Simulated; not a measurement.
# GaC (built on the sites of a database entry of TlC): phonon inputs changed

Wanted: the effect of changed and faulty phonon settings on GaC (built on the sites of a database entry of TlC).

Main program and level: unnamed code; DFT PBEsol, scalar-relativistic, plane waves, norm-conserving pseudopotentials.

The structure was built from a prototype and need not be the compound's stable phase.

## (1) Starting point

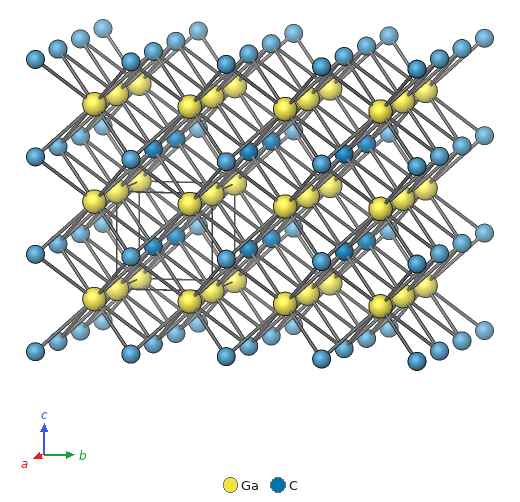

The cell as given, slightly off an axis (gallium yellow, carbon blue). 2×3×2 cells are drawn. Some periodic images of atoms are drawn too.

## (2) Linear response at the zone centre

The cell comes from relaxations at this level that are not shown. The zone centre comes first: it holds the modes that light can see, as far as symmetry allows. No field response is asked, since the mesh shows no gap.

The input, input.yaml:

```yaml
crystal:
  lattice:
    - [2.7754559291, 0.0, 0.0]
    - [0.0, 2.7754559291, 0.0]
    - [0.0, 0.0, 2.7754559291]
  atoms:
    - { symbol: Ga, position: [0.0, 0.0, 0.0] }
    - { symbol: C, position: [0.5, 0.5, 0.5] }
kpoints:
  mp_grid: { grid: [16, 16, 16] }
hamiltonian:
  xc: pbesol
  pseudopotentials: { kind: nc }
scf:
  occupations: { method: methfessel_paxton, width: 0.15 }
output:
  eigenvalues: true
phonons:
  method: dfpt
```

Launch:

```bash
$ dft run input.yaml --threads 4 --pin off --max-ram 7168MiB --backend cpu --events-out ev --progress --plain --runs-dir out
```

Numbers of over 12 decimals in the logs are rounded to 6 here.

Output:

```text
Engine: dft, aarch64-unknown-linux-gnu
Pseudopotentials: kind: nc
Pseudopotential: Ga, nc, valence charge 13, recommended cutoff 1088.45545 eV (normal), Ga.nc.paw (PseudoDojo's, or run here from an input of PseudoDojo's: the run reads no file of this project's for it)
Pseudopotential: C, nc, valence charge 4, recommended cutoff 1115.666836 eV (normal), C.nc.paw (PseudoDojo's, or run here from an input of PseudoDojo's: the run reads no file of this project's for it)
Functional definition: PBEsol
  exchange = pbesol_x
  correlation = pbesol_c
Crystal: 2 atoms, lattice volume = 21.380 Å³
Basis set: ecut = 1115.666836 eV, 1839 PW (Γ), exchange–correlation on 64×64×64 points (8 copies of the dense FFT grid, shifted against one another)
Bands: 13, of which v1, the nominal top of the filled ones, is band 9 counted from 1 (8 counted from 0)
Symmetry: 48 space group operations
k-points: 405 of 4096 (irreducible under 8 space group operations, time reversal used)
Non-local potential: Ga, projectors of the file, l = 0: 2, l = 1: 2, l = 2: 2
Non-local potential: C, projectors of the file, l = 0: 2, l = 1: 2
Initial density: superposition of atomic densities (chi_scale 0.1, normalization cell, long waves kept (reshape's long-wave potential 0.00 eV rms))
Initial wavefunctions: pseudopotential atomic-orbital guess
Functional: x = pbesol(κ = 0.804, μ = 0.123457), c = pbesol(β = 0.046)
SCF iter   1: F=—  HF=-2237.410071 eV  |F-HF|=—  |Δ(HF+E_count)|=         —  Δρ=3.85e-2  dr2=4.65e-1  ethr=3.10e-3  ⟨swp⟩=5.1  Hψ=28656  notcnv=0
preconditioner: auto → none  [metal: Δε(μ)=0.013 eV  Ē_g=17.278 eV  σ=0.150 eV  W_gap=0.08  n_scr=6 (ndim 8)  ℏωp=33.1 eV  f_vac=0.000  D(μ)=0.81/eV (n_scr^D=6)  sad-step TF]
SCF iter   2: F=—  HF=-2237.305667 eV  |F-HF|=—  |Δ(HF+E_count)|=   1.04e-1  S|Δr|=    0.00e0  Δρ=1.91e-2  dr2=9.50e-2  ethr=2.73e-3  ⟨swp⟩=1.8  Hψ=9508  notcnv=0  defer=2
SCF iter   3: F=—  HF=-2237.281067 eV  |F-HF|=—  |Δ(HF+E_count)|=   2.46e-2  S|Δr|=    0.00e0  Δρ=3.23e-3  dr2=1.28e-3  ethr=5.59e-4  ⟨swp⟩=1.4  Hψ=5680  notcnv=0  defer=38
SCF iter   4: F=—  HF=-2237.280923 eV  |F-HF|=—  |Δ(HF+E_count)|=   1.44e-4  S|Δr|=    0.00e0  Δρ=4.07e-4  dr2=3.89e-5  ethr=7.54e-6  ⟨swp⟩=1.7  Hψ=6382  notcnv=0  defer=65
SCF iter   5: F=—  HF=-2237.280919 eV  |F-HF|=—  |Δ(HF+E_count)|=   4.48e-6  S|Δr|=    0.00e0  Δρ=6.85e-5  dr2=2.78e-7  ethr=2.29e-7  ⟨swp⟩=2.6  Hψ=8787  notcnv=0  defer=65
SCF iter   6: F=—  HF=-2237.280911 eV  |F-HF|=—  |Δ(HF+E_count)|=   8.14e-6  S|Δr|=    0.00e0  Δρ=1.67e-5  dr2=1.87e-8  ethr=1.63e-9  ⟨swp⟩=2.1  Hψ=8009  notcnv=0  defer=65
SCF iter   7: F=—  HF=-2237.280911 eV  |F-HF|=—  |Δ(HF+E_count)|=   8.04e-9  S|Δr|=    0.00e0  Δρ=1.36e-6  dr2=1.06e-10  ethr=1.10e-10  ⟨swp⟩=2.0  Hψ=7209  notcnv=0  defer=65
SCF iter   8: F=-2237.280911 eV  HF=-2237.280911 eV  |F-HF|=1.36e-12  |Δ(HF+E_count)|=  6.41e-11  S|Δr|=    0.00e0  Δρ=1.53e-7  dr2=2.27e-12  ethr=1.00e-12  ⟨swp⟩=7.3  Hψ=25879  notcnv=0
SCF 1 converged in 8 iterations: F = -2237.280911 eV  dr2 = 2.27e-12
DFPT response loops at Γ: preconditioner auto → Kerker (q_TF=auto, 2.626 Å⁻¹) (partly filled bands, converged f_vac=0.000); β = 1.00, the filter's whole step (`scf.mixing.beta` (0.50) is not read by the response loops under this deck's `scf.mixing.preconditioner`; to damp them name `kerker` or `kerker_dos`, under which they read `scf.mixing.beta`, and type it under 1.00, their step now; both keys bind the ground state too); Broyden in place of MSR1
SCF converged after 8 iterations
Stability not checked: this state was not tested for a lower state beside it, because cold or Methfessel-Paxton smearing, or corrected tetrahedra, fill the levels in a way that the test cannot read (fill_not_monotonic; see scf.lower_state_search)
Free energy (F): -2237.280911 eV
Harris-Foulkes:  -2237.280911 eV  (|F-HF|=1.36e-12)
Internal energy: -2237.281359 eV  (E = F + TS)
E sigma→0 (E₀):  -2237.281023 eV
Entropy (-TS):   0.000448 eV (0.224 meV/atom)
Fermi energy:    13.423808 eV
--- Per-component energies (eV) ---
  E_band       = 36.445390
  E_kinetic    = 1810.836599
  E_local      = -1311.574782  (includes V_loc(G=0)·N_el)
  E_nonlocal   = -1041.872786
  E_hartree    = 502.770399
  E_xc         = -619.443449
  E_vxc        = -426.484480  (∫ρ·V_xc dr)
  E_ewald      = -1577.997338
  E_smearing   = 0.000448  (= −TS)
  E_closure    = -0.000000  (closes the sum)
  Σ components = -2237.280911   (vs F -2237.280911, Δ=0.00e0)
--- Band table (eV; the first three rows and the last of 405) ---
  k-point 0: bands = [... 5 lower, -1.4377, 13.0930, 13.0930, 13.0930, 14.7061, 22.2051, 22.2051, 27.3524]
  k-point 1: bands = [... 5 lower, -1.4371, 12.3919, 13.1489, 13.1489, 15.1545, 22.2702, 22.4048, 27.2062]
  k-point 2: bands = [... 5 lower, -1.4356, 11.0912, 13.3124, 13.3124, 15.7844, 22.4659, 22.7746, 26.7793]
  k-point 404: bands = [... 5 lower, 6.2616, 11.0541, 11.0541, 11.0541, 14.2347, 14.2347, 14.2347, 15.6098]
--- Phonons (Γ-DFPT): 2 representative perturbations + reference, on 405 of 4096 k-points (Σ response iterations 6) ---
  k mesh reduced under 8 symmetry operations, with k and −k counted as one. Each operation leaves every solved perturbation unchanged. A smaller set is not used because it would not reduce the number of displacements times k-points to solve
  ASR residual: 1.770e-4 → 0.000e0 eV/Å²; symmetrization residual: 7.655e-6 eV/Å²
  ASR residual per site (eV/Å²): 1.77e-4 8.57e-5
  Γ frequencies (cm⁻¹): -138.70 -138.70 -138.70 0.00 0.00 0.00
  non-analytic LO–TO correction: not included (Born effective charges unavailable; polar crystals: no LO–TO splitting at Γ)
```

Elapsed: 24 s, on 4 threads of Arm Neoverse V1, shared host; peak memory 1.2 GiB; 94 s of CPU time.

Reading the cycles: dr2 is the Hartree energy of the density residual (eV), the measure of convergence; HF is the Harris–Foulkes estimate of the energy, which meets the free energy F at convergence.

This step gave:

```yaml
volume_per_atom: 10.69 Å³
gap_on_the_k_mesh: 0 eV
sum_rule_residual_before_enforcement: 1.77e-4 eV/Å²
point_group: m-3m
highest_optical_mode_at_the_zone_centre_no_lo_to_term: -138.7 cm⁻¹
lowest_optical_zone_centre_mode: -138.7 cm⁻¹
```

Patterns of degenerate modes are one choice out of their space. Modes at Γ, with each element's share of the kinetic energy (negative means imaginary):

```csv
mode,frequency (cm⁻¹),symmetry,Ga %,C %
1,-138.7,T1u,15,85
2,-138.7,T1u,15,85
3,-138.7,T1u,15,85
4,0.0,acoustic,85,15
5,0.0,acoustic,85,15
6,0.0,acoustic,85,15
```

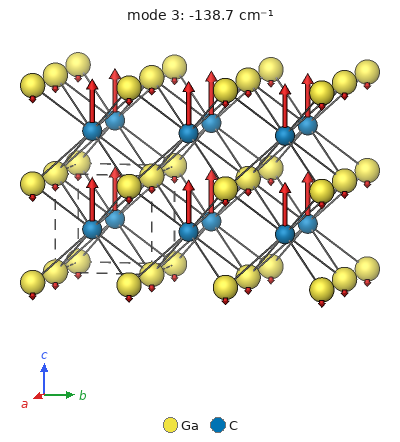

Displacement patterns of mode 3 at Γ; arrows are exaggerated. 2×3×2 cells are drawn. Some periodic images of atoms are drawn too.

Before it was imposed, the acoustic sum rule was missed by 1.8e-4 eV/Å². Small misses are needed for a sound result but don't prove that mesh and cutoff are converged. The lowest optical mode is imaginary, 138.7i cm⁻¹, so the energy falls along it.

## (3) The dispersion

Stability and thermal properties need the whole zone. Linear response on a 4×4×4 q mesh gives force constants as far as a supercell of that size would.

Changes to input.yaml since step 2:

```diff
@@ -19 +19,8 @@
   method: dfpt
+  qmesh: [4, 4, 4]
+  temperatures: { t_max: 1000, t_step: 50 }
+  qpath:
+    path:
+      - [[0.0, 0.0, 0.0], [0.0, 0.5, 0.0], [0.5, 0.5, 0.0], [0.0, 0.0, 0.0], [0.5, 0.5, 0.5], [0.0, 0.5, 0.0]]
+      - [[0.5, 0.5, 0.5], [0.5, 0.5, 0.0]]
+    npoints: 10
```

Output:

```text
[...]
Crystal: 2 atoms, lattice volume = 21.380 Å³
Basis set: ecut = 1115.666836 eV, 1839 PW (Γ), exchange–correlation on 64×64×64 points (8 copies of the dense FFT grid, shifted against one another)
Bands: 13, of which v1, the nominal top of the filled ones, is band 9 counted from 1 (8 counted from 0)
Symmetry: 48 space group operations
k-points: 165 of 4096
[...]
SCF iter   1: F=—  HF=-2237.410052 eV  |F-HF|=—  |Δ(HF+E_count)|=         —  Δρ=3.85e-2  dr2=4.65e-1  ethr=3.10e-3  ⟨swp⟩=5.1  Hψ=11730  notcnv=0
[...]
SCF iter   8: F=-2237.280911 eV  HF=-2237.280911 eV  |F-HF|=2.73e-12  |Δ(HF+E_count)|=  3.96e-11  S|Δr|=    0.00e0  Δρ=1.55e-7  dr2=2.29e-12  ethr=1.00e-12  ⟨swp⟩=7.2  Hψ=10557  notcnv=0
SCF 1 converged in 8 iterations: F = -2237.280911 eV  dr2 = 2.29e-12
phonons: the bands overlap, so this run is a metal and interpolates without the dipole-dipole term. If the crystal is really an insulator or semiconductor, its LO-TO splitting is missing
NSCF: frozen V_eff on 165 k-points
[...]
DFPT response loops at q = (0, 0, 0) (fractional): preconditioner auto → Kerker (q_TF=auto, 2.626 Å⁻¹) (partly filled bands, converged f_vac=0.000); β = 1.00, the filter's whole step (`scf.mixing.beta` (0.50) is not read by the response loops under this deck's `scf.mixing.preconditioner`; to damp them name `kerker` or `kerker_dos`, under which they read `scf.mixing.beta`, and type it under 1.00, their step now; both keys bind the ground state too); Broyden in place of MSR1
[...]
phonons.qmesh, q = [0.0000, 0.2500, 0.2500]: its response loops start from zero, take more passes and end by a threshold: the memory limit or budget leaves too little room for the subspace of the ground state's own states beside the solves, or none could be made (phonons.method)
[...]
SCF converged after 8 iterations
[...]
Free energy (F): -2237.280911 eV
[...]
Internal energy: -2237.281359 eV  (E = F + TS)
E sigma→0 (E₀):  -2237.281023 eV
Entropy (-TS):   0.000448 eV (0.224 meV/atom)
Fermi energy:    13.423808 eV
[...]
--- Band table (eV; the first three rows and the last of 165) ---
  k-point 0: bands = [... 5 lower, -1.4377, 13.0930, 13.0930, 13.0930, 14.7061, 22.2051, 22.2051, 27.3524]
  k-point 1: bands = [... 5 lower, -1.4371, 12.3919, 13.1489, 13.1489, 15.1545, 22.2702, 22.4048, 27.2062]
  k-point 2: bands = [... 5 lower, -1.4356, 11.0912, 13.3124, 13.3124, 15.7844, 22.4659, 22.7746, 26.7793]
  k-point 164: bands = [... 5 lower, 6.2616, 11.0541, 11.0541, 11.0541, 14.2347, 14.2347, 14.2347, 15.6098]
--- Phonons (Γ-DFPT): 2 representative perturbations + reference (Σ response iterations 6) ---
  ASR residual: 1.645e-4 → 0.000e0 eV/Å²; symmetrization residual: 4.190e-8 eV/Å²
  ASR residual per site (eV/Å²): 1.65e-4 8.12e-5
  Γ frequencies (cm⁻¹): -138.70 -138.70 -138.70 0.00 0.00 0.00
--- Phonons (arbitrary-q DFPT): 10 irreducible q on the 4×4×4 mesh ---
  q = [0.0000, 0.0000, 0.0000] (star 1, of the zone-centre solve; hermiticity 1.16e-7, symmetrization 2.61e-13): -138.70 -138.70 -138.70 -0.00 0.00 0.00
  q = [0.0000, 0.0000, 0.2500] (star 6, 4 solved perturbations in 4032 linear systems a pass and spin channel, the states on 1296 of 4096 k-point pairs; hermiticity 1.75e-8, symmetrization 7.84e-13, the responses' own estimated error 2.5e-5 eV/Å²): -191.83 -191.83 -165.54 -51.90 -51.90 138.25
[...]
q = [0.0000, 0.2500, -0.5000] (star 12, 6 solved perturbations on 1296 of 4096 k-point pairs; hermiticity 4.90e-8, symmetrization 4.36e-9, the responses' own estimated error 2.6e-5 eV/Å²): -424.34 -313.70 -98.63 114.57 191.86 232.39
[...]
sum rule: each row above includes the acoustic sum rule's correction from the zone centre's row sums; it moved no ω² by more than (1.36 cm⁻¹)²
  mesh force constants: q→R imaginary residual 3.39e-19; ASR residual 1.645e-4 → 0.000e0 eV/Å²; symmetrization residual 2.665e-15 eV/Å²
  interpolated dispersion: 62 rows × 6 modes
  density of states and harmonic sums: on the 24×24×24 q-mesh, interpolated from the force constants of a 4×4×4 supercell (no non-analytic term)
  largest difference from the sums on the solved wave vectors: F 2.74e-2 eV, S 3.07e-5 and C_V 1.26e-5 eV/K
  zero-point energy: 0.024361 eV/cell   skipped modes (ω ≤ 0): 1432, of them read as no rigid motion or as one in doubt: 1429 (3.126e0 modes/cell left out, lowest -562.33 cm⁻¹)   left out of the sums: 5.21e-1 of the cell's modes: C_V's classical limit lies that fraction below 3 k_B per atom; for a crystal, a wire or a layer, F and S can be off by more, and a phonons.interpolated_qmesh denser along its periods is the remedy for the sampling
```

Wall time 15 min (4 threads); peak memory 4.6 GiB.

Numbers from this step:

```yaml
sum_rule_residual_before_enforcement: 1.65e-4 eV/Å²
lowest_frequency_on_the_path: -561.0 cm⁻¹
highest_frequency_on_the_path_or_at_a_solved_wavevector: 238.2 cm⁻¹
lowest_mode_on_the_q_mesh_acoustic_modes_at_gamma_apart: -556.6 cm⁻¹
```

Frequencies (cm⁻¹) solved at each irreducible wavevector; negative means imaginary. Frequencies by wavevector, by row:

```csv
q in reciprocal lattice units,star,mode 1,mode 2,mode 3,mode 4,mode 5,mode 6
0 0 0,1,-138.7,-138.7,-138.7,0,0,0
0 0 0.25,6,-191.8,-191.8,-165.5,-51.9,-51.9,138.2
0 0 -0.5,3,-327.6,-327.6,-71.8,-71.8,182,236.3
0 0.25 0.25,12,-346.9,-272.3,-195.4,-78.7,120.4,133.2
0 0.25 -0.5,12,-424.3,-313.7,-98.6,114.6,191.9,232.4
0 -0.5 -0.5,3,-450.9,-114.5,176.9,176.9,198.4,198.4
0.25 0.25 0.25,8,-356.1,-233.2,-233.2,114.7,114.7,116.3
0.25 0.25 -0.5,12,-374.1,-350.6,97.4,105.4,184.4,188.5
0.25 -0.5 -0.5,6,-556.6,87.4,120,120,175.4,175.4
-0.5 -0.5 -0.5,1,-249.1,-249.1,-249.1,174.7,174.7,174.7
```

Symmetry leaves 10 wavevectors to solve. The lowest mode among them, the acoustic zeros apart, lies at q = (0.25, -0.5, -0.5) and is imaginary, 556.6i cm⁻¹, so the energy falls along it. Between them the interpolated path dips to 561i cm⁻¹.

## (4) Test: another q mesh

The change under test: another q mesh. The response couples k to k + q. Against the base run the input also has a cap on SCF iterations.

Changes to input.yaml since step 3:

```diff
@@ -15,2 +15,3 @@
   occupations: { method: methfessel_paxton, width: 0.15 }
+  max_iter: 60
 output:
@@ -19,3 +20,3 @@
   method: dfpt
-  qmesh: [4, 4, 4]
+  qmesh: [3, 3, 3]
   temperatures: { t_max: 1000, t_step: 50 }
```

Output:

```text
Warning: the 16x16x16 k mesh does not hold 26 of the 27 requested q, among them q = (0, 0, 0.333333) of phonons.qmesh (the mesh's divisions times q: (0, 0, 5.333333)), which it misses, and the deck smears. If the converged state has partly filled bands (fractional occupations, or a band filled at one k or k + q and empty at another: a metal; a gapped crystal whose smearing reaches a band edge, as Fermi-Dirac does for a gap under about twenty widths; or one whose k mesh leaves the Fermi level beyond a band edge at some k + q) the run will refuse this, after the SCF or at the pair pass of the first q whose k + q partners show such bands. [rest of the remark cut]
Warning: the 16x16x16 k mesh does not hold 26 of the 27 requested q, among them q = (0, 0, 0.333333) of phonons.qmesh (the mesh's divisions times q: (0, 0, 5.333333)), which it misses. Where each spin channel of the converged state fills one whole number of bands, its own, at every k and k + q (a gapped crystal under scf.occupations.method: fixed, without spin polarisation, is such a state), the run solves such a q a [...]
Engine: dft, aarch64-unknown-linux-gnu
Pseudopotentials: kind: nc
Pseudopotential: Ga, nc, valence charge 13, recommended cutoff 1088.45545 eV (normal), Ga.nc.paw (PseudoDojo's, or run here from an input of PseudoDojo's: the run reads no file of this project's for it)
Pseudopotential: C, nc, valence charge 4, recommended cutoff 1115.666836 eV (normal), C.nc.paw (PseudoDojo's, or run here from an input of PseudoDojo's: the run reads no file of this project's for it)
Functional definition: PBEsol
  exchange = pbesol_x
  correlation = pbesol_c
Crystal: 2 atoms, lattice volume = 21.380 Å³
Basis set: ecut = 1115.666836 eV (smoothed over ±3.0 %; plane waves to 1160.7 eV, density to 4643.0 eV), 1935 PW (Γ), exchange–correlation on 64×64×64 points (8 copies of the dense FFT grid, shifted against one another)
Bands: 13, of which v1, the nominal top of the filled ones, is band 9 counted from 1 (8 counted from 0)
Symmetry: 48 space group operations
k-points: 405 of 4096 (irreducible under 8 space group operations, time reversal used)
Non-local potential: Ga, projectors of the file, l = 0: 2, l = 1: 2, l = 2: 2
Non-local potential: C, projectors of the file, l = 0: 2, l = 1: 2
Initial density: superposition of atomic densities (chi_scale 0.1, normalization cell, long waves kept (reshape's long-wave potential 0.00 eV rms))
Initial wavefunctions: pseudopotential atomic-orbital guess
Functional: x = pbesol(κ = 0.804, μ = 0.123457), c = pbesol(β = 0.046)
SCF iter   1: F=—  HF=-2237.410044 eV  |F-HF|=—  |Δ(HF+E_count)|=         —  Δρ=3.85e-2  dr2=4.65e-1  ethr=3.10e-3  ⟨swp⟩=5.1  Hψ=28682  notcnv=0
[...]
SCF iter   5: F=—  HF=-2237.280893 eV  |F-HF|=—  |Δ(HF+E_count)|=   6.11e-6  S|Δr|=    0.00e0  Δρ=6.86e-5  dr2=2.77e-7  ethr=2.30e-7  ⟨swp⟩=2.6  Hψ=8819  notcnv=0  defer=65
SCF iter   6: F=—  HF=-2237.280883 eV  |F-HF|=—  |Δ(HF+E_count)|=   9.20e-6  S|Δr|=    0.00e0  Δρ=1.66e-5  dr2=1.85e-8  ethr=1.63e-9  ⟨swp⟩=2.1  Hψ=7978  notcnv=0  defer=65
SCF iter   7: F=—  HF=-2237.280883 eV  |F-HF|=—  |Δ(HF+E_count)|=   7.96e-9  S|Δr|=    0.00e0  Δρ=1.33e-6  dr2=1.00e-10  ethr=1.09e-10  ⟨swp⟩=2.0  Hψ=7196  notcnv=0  defer=65
SCF iter   8: F=-2237.280883 eV  HF=-2237.280883 eV  |F-HF|=2.27e-12  |Δ(HF+E_count)|=  8.32e-11  S|Δr|=    0.00e0  Δρ=1.55e-7  dr2=2.33e-12  ethr=1.00e-12  ⟨swp⟩=7.3  Hψ=25943  notcnv=0
SCF 1 converged in 8 iterations: F = -2237.280883 eV  dr2 = 2.33e-12
phonons: the bands overlap, so this run is a metal and interpolates without the dipole-dipole term. If the crystal is really an insulator or semiconductor, its LO-TO splitting is missing
DFPT response loops at Γ: preconditioner auto → Kerker (q_TF=auto, 2.626 Å⁻¹) (partly filled bands, converged f_vac=0.000); β = 1.00, the filter's whole step (`scf.mixing.beta` (0.50) is not read by the response loops under this deck's `scf.mixing.preconditioner`; to damp them name `kerker` or `kerker_dos`, under which they read `scf.mixing.beta`, and type it under 1.00, their step now; both keys bind the ground state too); Broyden in place of MSR1
Step failed. What follows is not a result of the run: it is the report of the last solve that finished, which converged after 8 SCF iterations.
Free energy (F): -2237.280883 eV
Harris-Foulkes:  -2237.280883 eV  (|F-HF|=2.27e-12)
Internal energy: -2237.281332 eV  (E = F + TS)
E sigma→0 (E₀):  -2237.280996 eV
Entropy (-TS):   0.000448 eV (0.224 meV/atom)
Fermi energy:    13.423807 eV
--- Per-component energies (eV) ---
  E_band       = 36.445451
  E_kinetic    = 1810.836590
  E_local      = -1311.574754  (includes V_loc(G=0)·N_el)
  E_nonlocal   = -1041.872844
  E_hartree    = 502.770464
  E_xc         = -619.443450
  E_vxc        = -426.484513  (∫ρ·V_xc dr)
  E_ewald      = -1577.997338
  E_smearing   = 0.000448  (= −TS)
  E_closure    = -0.000000  (closes the sum)
  Σ components = -2237.280883   (vs F -2237.280883, Δ=0.00e0)
--- Band table (eV; the first three rows and the last of 405) ---
  k-point 0: bands = [... 5 lower, -1.4377, 13.0930, 13.0930, 13.0930, 14.7061, 22.2051, 22.2051, 27.3525]
  k-point 1: bands = [... 5 lower, -1.4371, 12.3919, 13.1489, 13.1489, 15.1545, 22.2702, 22.4048, 27.2062]
  k-point 2: bands = [... 5 lower, -1.4356, 11.0912, 13.3124, 13.3124, 15.7844, 22.4659, 22.7746, 26.7793]
  k-point 404: bands = [... 5 lower, 6.2616, 11.0542, 11.0542, 11.0542, 14.2347, 14.2347, 14.2347, 15.6098]
End of that report.
Error: the 16x16x16 k mesh cannot serve 26 of the 27 requested q, among them q = (0, 0, 0.333333) of phonons.qmesh (the mesh's divisions times q: (0, 0, 5.333333)), which it misses, and this state has partly filled bands (fractional occupations, or a band filled at one k or k + q and empty at another: a metal; a gapped crystal whose smearing reaches a band edge, as Fermi-Dirac does for a gap under about twenty widths; or one whose k mesh leaves the Fermi level beyond a band edge at some k + q). For such a state the DFPT dynamical matrix is right only where every k + q is again a mesh point; [rest of the remark cut]
```

Wall time 14 s (4 threads); peak memory 1.9 GiB.

The run ended with an error after its SCF cycle had converged; no result of it is taken.

The fault put into the input: a q mesh that the k mesh doesn't hold.

(Continued in part 2 of 2.)

[Logs are printed without paths, hosts, clocks, repeated set-up lines and the standing remarks that a program may print on its own settings, such as how far it seeks lower states.]

[Hosts, paths, dates, database ids (printed as entryN), source tags and the programs' standing remarks are cut or masked in the printed files.]
